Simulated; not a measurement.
**GaAs: density, localisation and related maps**

Input file:

```
crystal:
  lattice:
    - [3.99727463, 0.0, 0.0]
    - [-1.998637315, 3.4617413755, 0.0]
    - [0.0, 0.0, 6.52752214]
  atoms:
    - { symbol: Ga, position: [0.3333333333, 0.6666666667, 0.0] }
    - { symbol: Ga, position: [0.6666666667, 0.3333333333, 0.5] }
    - { symbol: As, position: [0.3333333333, 0.6666666667, 0.375] }
    - { symbol: As, position: [0.6666666667, 0.3333333333, 0.875] }
scf:
  occupations: { method: gaussian, width: 0.01 }
  n_extra_bands: 10
output:
  eigenvalues: true
  eigenstates:
    kpoints:
      - [0, 0, 0]
      - [0.5, 0, 0]
      - [0, 0, 0.5]
      - [0.5, 0, 0.5]
      - [0.3333333333333, 0.3333333333333, 0]
      - [0.3333333333333, 0.3333333333333, 0.5]
      - [0.3333, 0, 0]
      - [0.02, 0, 0]
      - [0, 0, 0.04]
      - [0.04, 0, 0]
      - [0, 0, 0.08]
    e_range: [-4, 4]
  write_density: true
  write_potential: true
  elf: true
  volumetric_format: npy
hamiltonian:
  xc: lda
  pseudopotentials: { kind: paw_fr }
kpoints:
  mp_grid: { grid: [8, 8, 5] }
magnetization:
  noncollinear: true
  spin_orbit: true
```

Command:

```sh
dft run input.yaml --threads 4 --pin off --max-ram 8192MiB --backend cpu --events-out ev --progress --plain --runs-dir out
```

Below, planes, directions and counts refer to the conventional cell (a = 4.00 Å, b = 4.00 Å, c = 6.53 Å, α = 90.00°, β = 90.00°, γ = 120.00°).

Space group P6₃mc; a generated structure, not necessarily the stable one.

Level of theory: DFT LDA, spin-orbit coupling, plane waves, PAW.

In a PAW calculation such maps are meaningful between the atoms, not at the nuclei.

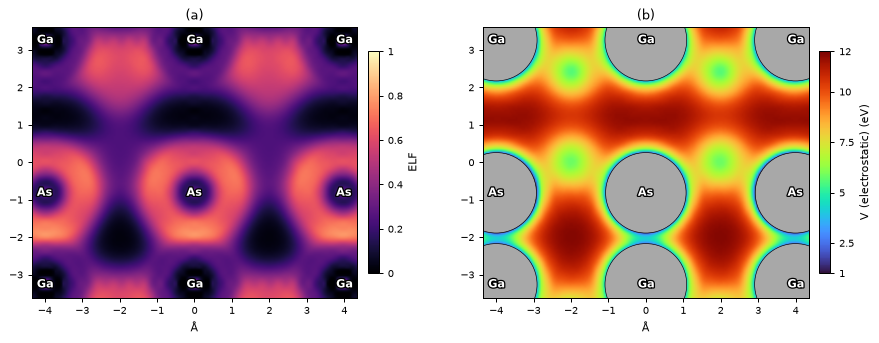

Figure 1. (a) electron localisation function; (b) electrostatic potential (local pseudopotential plus Hartree) felt by an electron on the (100) plane of the conventional cell. Grey discs cover the atomic cores in the potential map.

> What does the map show?

The plane passes through Ga and As nuclei.
Ga–As (2.45 Å): the ELF peaks at about 0.80 between the atoms: a covalent bond.
Outside the cores the potential energy rises away from the atoms and is highest about 2.3 Å from the nearest atoms; its zero is arbitrary.

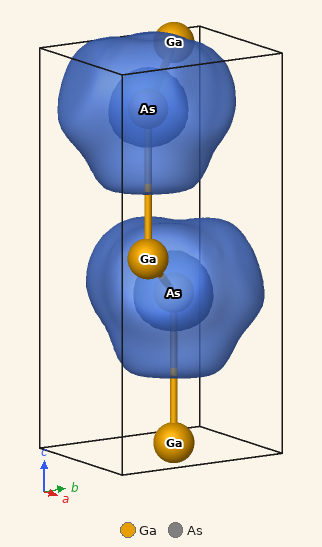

Figure 2. Isosurface of the electron localisation function at 0.55 (blue), seen slightly off an axis. Only the valence region is drawn (cores and ρ < 0.01 e/Å³ removed). Sticks mark near contacts.

> Where are the electrons localised?

At this value the surface marks out two regions on As in which the atom's valence shell and bonds are merged, counted in one cell of 4 atoms. Regions shared between cells count once.

Timing: the LDA single point with spin-orbit coupling behind this (4 atoms in its input) took 15 s of wall time on 4 threads of Intel Xeon Platinum 8488C (Sapphire Rapids), with a peak memory of 0.95 GiB. The host was shared, and the program was a development build.
